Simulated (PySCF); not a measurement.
# C₃H₇ClOSi: what the fields show

Input

```
{"job": {"kind": "nmr", "xc": "PBE0", "basis": "pcSseg-1"}, "charge": 0, "multiplicity": 1}
C     -1.976579    -0.442310    -0.475482
C     -1.023674    -0.000615     0.600567
O     -1.233383    -0.207036     1.774141
Si     0.610797     0.898315     0.082018
C      2.024516    -0.369538     0.110961
Cl     0.390806     1.631977    -1.797748
H     -2.311468     0.430729    -1.032289
H     -2.831736    -0.962715    -0.050154
H     -1.452848    -1.093111    -1.173231
H      0.842189     2.005996     1.004388
H      2.980363     0.108353    -0.086650
H      1.886700    -1.145892    -0.638600
H      2.089928    -0.853665     1.080607
```

Launched as:

```sh
OMP_NUM_THREADS=1 python probes_run.py task.json out
```

Geometry: GFN2-xTB.

Level of theory: PySCF, PBE0/pcSseg-1, SCF density, gas phase, non-relativistic.

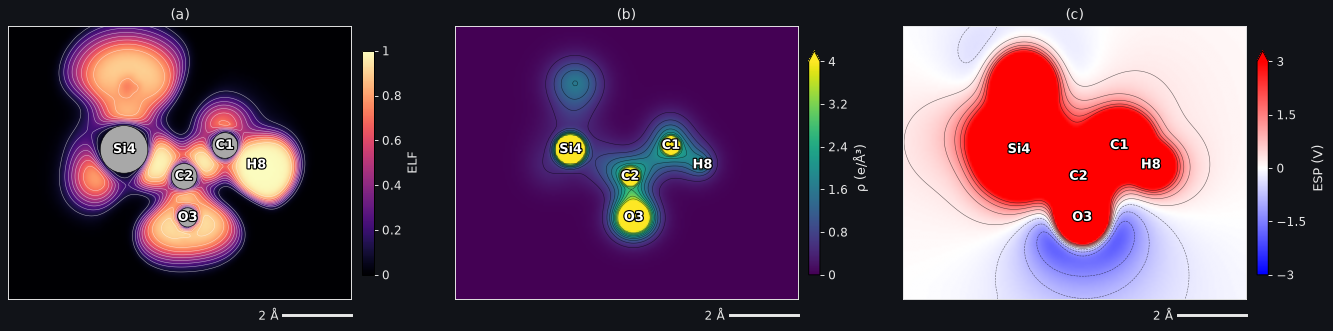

Figure 1. (a) electron localisation function; (b) electron density; (c) molecular electrostatic potential on the plane of atoms C1, C2 and Si4. Grey discs cover the atomic cores in the ELF map.

Q: Interpret the plot.

A:
- The section cuts through C, O, Si and H sites.
- C–O (1.21 Å): ρ at the midpoint is about 3.3 e/Å³; the ELF peaks at about 0.85 between the atoms; a multiple bond.
- C–C (1.50 Å): the density is about 1.7 e/Å³ at the midpoint; the ELF peaks at about 0.95 between the atoms: a covalent bond.
- C–H (1.09 Å): ρ at the midpoint is about 2 e/Å³; the ELF climbs to about 1 towards the hydrogen, as it does in any bond to H; an ordinary covalent bond to hydrogen.
- The ELF also peaks beside O3 and Cl6, away from the bonds: lone-pair regions.
- In this plane, outside the dense part of the molecule, the potential is most negative (−1.9 V) near O3.

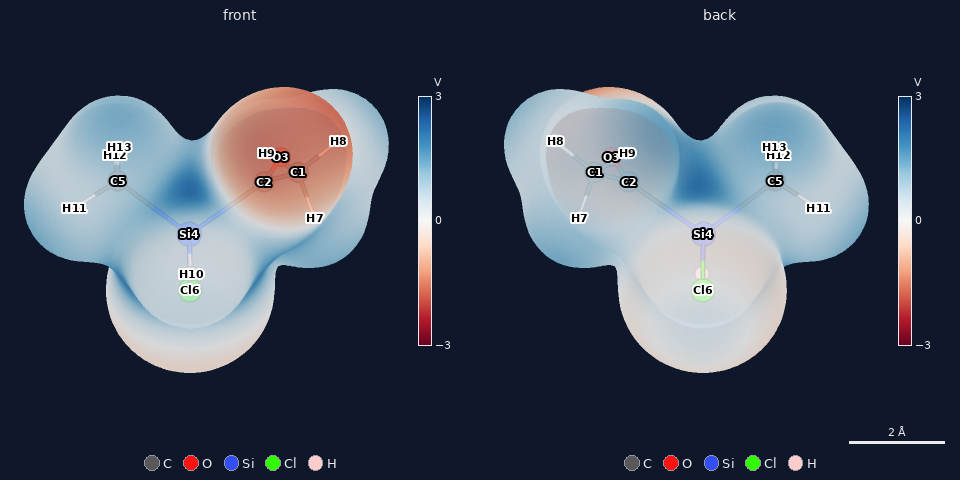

Figure 2. The electrostatic potential painted on the density surface at 0.004 e/bohr³, seen from the front and from behind; red is negative and blue positive.

Q: Where is the surface potential most negative and most positive?

A: The most negative region (about −1.7 V) lies over O3, the most positive (about +2.1 V) over Si4. O3 is a likely acceptor of a hydrogen bond.

Q: How polar is the molecule by this calculation?

A: Its dipole moment is 1.62 D.

The PBE0/pcSseg-1 NMR shielding run behind this (13 atoms in its input) needed 40 s of wall time on one thread of Arm Neoverse N1, with a peak memory of 0.71 GiB. The host was shared, so the time is rough.
